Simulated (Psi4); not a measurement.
# C2H3P (SMILES C1=CP1) at B2PLYP/def2-TZVP (density fitting, density fitting for correlation, sweep point 3)

Aim: the vertical singlet–triplet gap of C2H3P at B2PLYP/def2-TZVP (density fitting, density fitting for correlation, sweep point 3), from 2 runs. 

The results are computed with Psi4 1.11.

**1. The molecule**

C2H3P: 6 atoms, total charge 0, spin state singlet. SMILES: `C1=CP1`. Geometry: a GFN2-xTB relaxation, a rough one for these elements and not checked as a minimum.

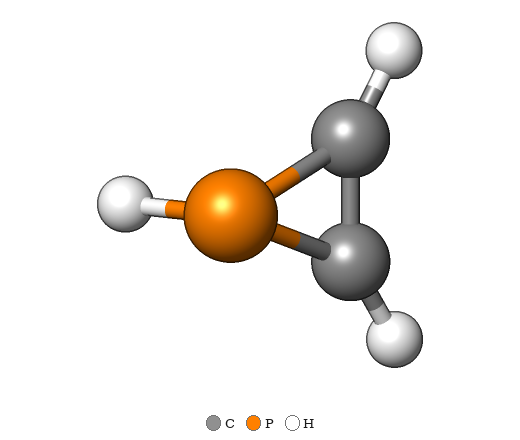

Viewed from a chosen angle; carbon grey, phosphorus orange, hydrogen white.

**2. A single-point energy at B2PLYP/def2-TZVP (density fitting, density fitting for correlation, sweep point 3)**

c2h3p.inp reads:

```
memory 1600 mb

molecule {
  0 1
  C     -0.603620    -0.486470    -0.205780
  C      0.359900     0.263320    -0.666110
  P      0.787230    -0.401010     0.995240
  H     -1.559280    -0.915650    -0.406320
  H      0.708250     0.847980    -1.487300
  H      0.307520     0.691820     1.770270
  symmetry c1
}

set {
  puream               true
  scf_type             df
  dft_radial_points    99
  dft_spherical_points 590
  num_frozen_docc      7
}

e_tot, wfn = energy("b2plyp/def2-TZVP", return_wfn=True)
print_variables()
```

Started as:

```console
$ psi4 c2h3p.inp c2h3p.out -n 1
```

c2h3p.out:

```text
Psi4 1.11 release

   => Loading Basis Set <=

    Name: DEF2-TZVP
    Role: ORBITAL
    Keyword: BASIS

         ---------------------------------------------------------
                                   SCF
                              RKS Reference
                        1 Threads,   1525 MiB Core
         ---------------------------------------------------------

  ==> Geometry <==

    Molecular point group: c1
    Full point group: C1

    Geometry (in Angstrom), charge = 0, multiplicity = 1:

[... 153 lines left out ...]
   @DF-RKS iter   1:  -418.81253859582449   -2.59147e-01   4.93240e-03 DIIS/ADIIS
[... 5 lines left out ...]
   @DF-RKS iter   7:  -418.96860494680232   -3.00506e-07   1.08631e-06 DIIS
[... 38 lines left out ...]
    One-Electron Energy =                -753.4240988427860657
[... 19 lines left out ...]
 Dipole X            :          1.5691687           -1.9161196           -0.3469508
[... 44 lines left out ...]
	 Opposite-Spin Energy      =      -0.4292332317501035 [Eh]
[... 10 lines left out ...]
	 SCS Total Energy          =    -419.5285999106416170 [Eh]
[... 31 lines left out ...]
  "SCF TOTAL ENERGY"                       =>    -418.968604962889
[... 5 lines left out ...]
  Array Variable Map:
  ----------------------------------------------------------------------------
  "CURRENT DIPOLE"                         =>      -0.346950840156 ... -0.388765343891 1 by 3
  "SCF DIPOLE"                             =>      -0.346950840156 ... -0.388765343891 1 by 3
  "SCF TOTAL ENERGIES"                     =>    -418.553391778778 ... -418.968604962889 1 by 9

    Psi4 run time: 0:00:08.82
```

Wall time 9.9 s (1 thread of Intel Xeon Platinum 8488C (Sapphire Rapids), shared host); peak memory 1.3 GiB.

**3. The triplet at the same level**

input.in reads:

```
memory 1600 MB

molecule {
  0 3
  C     -0.603620    -0.486470    -0.205780
  C      0.359900     0.263320    -0.666110
  P      0.787230    -0.401010     0.995240
  H     -1.559280    -0.915650    -0.406320
  H      0.708250     0.847980    -1.487300
  H      0.307520     0.691820     1.770270
  symmetry c1
}

set basis def2-TZVP
set reference uks
set puream true
set scf_type df
set dft_radial_points 99
set dft_spherical_points 590
set num_frozen_docc 7
set maxiter 150

energy("b2plyp")
```

Started as:

```console
$ psi4 input.in input.out -n 1
```

input.out:

```text
Psi4 1.11 release

   => Loading Basis Set <=

    Name: DEF2-TZVP
    Role: ORBITAL
    Keyword: BASIS

         ---------------------------------------------------------
                                   SCF
                              UKS Reference
                        1 Threads,   1525 MiB Core
         ---------------------------------------------------------

  ==> Geometry <==

    Molecular point group: c1
    Full point group: C1

    Geometry (in Angstrom), charge = 0, multiplicity = 3:

[... 150 lines left out ...]
                           Total Energy        Delta E     RMS |[F,P]|
[... 6 lines left out ...]
   @DF-UKS iter   5:  -418.82608323367390   -3.85222e-03   2.83597e-04 DIIS/ADIIS
[... 5 lines left out ...]
   @DF-UKS iter  11:  -418.82995534835072   -7.54472e-06   3.71909e-06 DIIS
[... 13 lines left out ...]
   @S^2 Observed:                2.023436308E+00
[... 52 lines left out ...]
    One-Electron Energy =                -753.0823599273113587
[... 28 lines left out ...]
 Dipole X            :          1.8161619           -1.9161196           -0.0999577
[... 35 lines left out ...]
	 Opposite-Spin Energy      =      -0.3935647892284735 [Eh]
[... 10 lines left out ...]
	 SCS Total Energy          =    -419.3458289937000814 [Eh]
[... 2 lines left out ...]
    B2PLYP Energy Summary
    ---------------------
    DFT Reference Energy                  =  -418.8299567805857464
    Scaled MP2 Correlation                =    -0.1415740105842258
    @Final double-hybrid DFT total energy =  -418.9715307911699824

	total time  =          0 seconds =       0.00 minutes

    Psi4 run time: 0:00:20.92
```

It took 22 s on 1 thread of Intel Xeon Platinum 8488C (Sapphire Rapids), shared host; peak memory 1.3 GiB.

**4. What came out**

Level: B2PLYP/def2-TZVP (density fitting, density fitting for correlation, sweep point 3), 7 core orbitals frozen.

| quantity | value |
| --- | --- |
| singlet: total energy | -419.12088 Eh |
| singlet: HOMO energy (SCF part's orbitals) | -7.72 eV |
| singlet: LUMO energy (SCF part's orbitals) | 1.04 eV |
| singlet: HOMO–LUMO gap (SCF part's orbitals) | 8.76 eV |
| triplet: total energy | -418.97153 Eh |
| triplet: HOMO energy (SCF part's orbitals) (highest over α and β) | -4.55 eV |
| triplet: LUMO energy (SCF part's orbitals) (lowest over α and β) | -2.71 eV |
| triplet: ⟨S²⟩ | 2.023 |
| vertical energy of the triplet above the singlet | 4.064 eV |

In words: At this shape the triplet lies 4.06 eV (392 kJ/mol) above the singlet.
